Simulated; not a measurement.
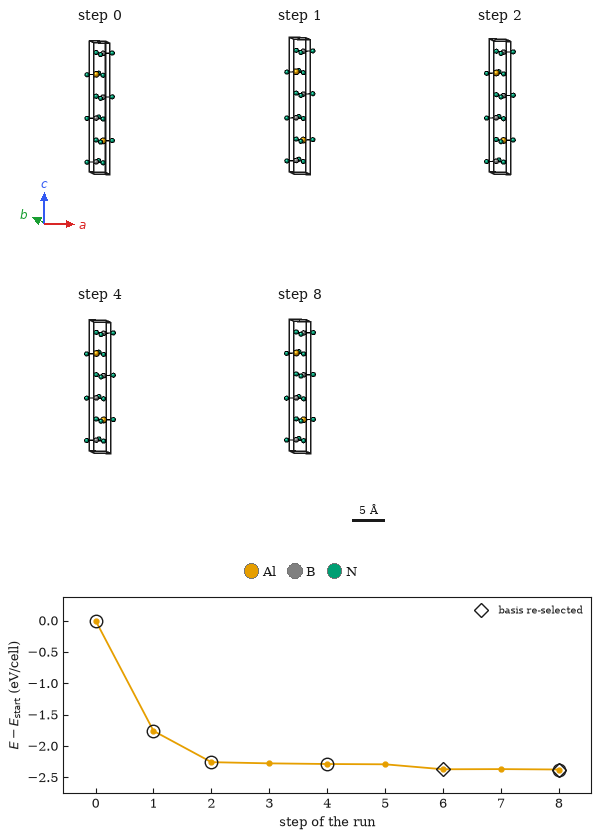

Frames of a relaxation of a crystal of AlB₂N₃ (a generated structure, set up in P6_3/mmc) (coarse preliminary run), marked on the history of the run. Style: ball-and-stick. Shown: the cell of the calculation, slightly off an axis.

These are results of DFT PBE, scalar-relativistic, plane waves, PAW, not measurements. Settings: plane-wave cutoff 420 eV; k-point mesh 6 × 6 × 1; occupations gaussian; smearing width 0.1 eV; no spin polarisation; cell and atoms relaxed; force threshold 0.04 eV/Å; at most 70 steps.

What happens along the run?

Answer. After 6 accepted moves (8 points after the start) the energy has fallen by 2.375 eV per cell of the calculation. The largest force component goes from 0.052 to 0.0086 eV/Å. Pressure: 38.05 GPa at the start and 0.21 GPa at the end. The SCF was repeated twice at an unchanged geometry on a basis and grid sized afresh for the cell, which shifted the energy by 79.2 meV per cell of the calculation at most. The largest moves relative to the cell, 0.16 Å, are those of B atoms. Largest moves by element: B 0.16 Å, N 0.16 Å. Al stays in place. The drawn cell changes as follows: a = b 2.618 → 2.770 Å (+5.8 %), c 20.861 → 20.934 Å (+0.4 %); the volume changes by +12.4 %. Among the contacts that change: B–N 1.511 → 1.599 Å, Al–N 1.511 → 1.599 Å. The space group stays P6_3/mmc (No. 194). The run took 19 s on 1 thread of Arm Neoverse V2, on a shared host, peak memory 0.38 GiB. Energy changes below include the shifts from bases selected anew. From step 0 to 1: B atoms move most (0.17 Å), volume +8.6 %, energy −1.760 eV per cell of the calculation. From step 1 to 2: B atoms move most (0.11 Å), volume +3.3 %, energy −0.498 eV per cell of the calculation. From step 2 to 4: B atoms move most (0.05 Å), volume −0.5 %, energy −29.5 meV per cell of the calculation. From step 4 to 8: B atoms move most (0.05 Å), volume +0.7 %, energy −87.6 meV per cell of the calculation.

| step | E − E(0), meV/atom | largest force component, eV/Å | pressure, GPa | volume, Å³/atom | note |
| --- | --- | --- | --- | --- | --- |
| 0 | 0.00 | 0.0517 | 38.05 | 10.318 |  |
| 1 | -146.65 | 0.0447 | 15.86 | 11.204 |  |
| 2 | -188.19 | 0.1996 | 2.35 | 11.573 |  |
| 3 | -189.78 | 0.1057 | 1.48 | 11.507 |  |
| 4 | -190.65 | 0.0336 | -0.17 | 11.509 |  |
| 5 | -191.04 | 0.0189 | -0.02 | 11.432 |  |
| 6 | -197.64 | 0.0190 | 0.79 | 11.432 | same geometry, new basis |
| 7 | -197.42 | 0.0087 | 0.19 | 11.594 |  |
| 8 | -197.95 | 0.0086 | 0.21 | 11.594 | same geometry, new basis |
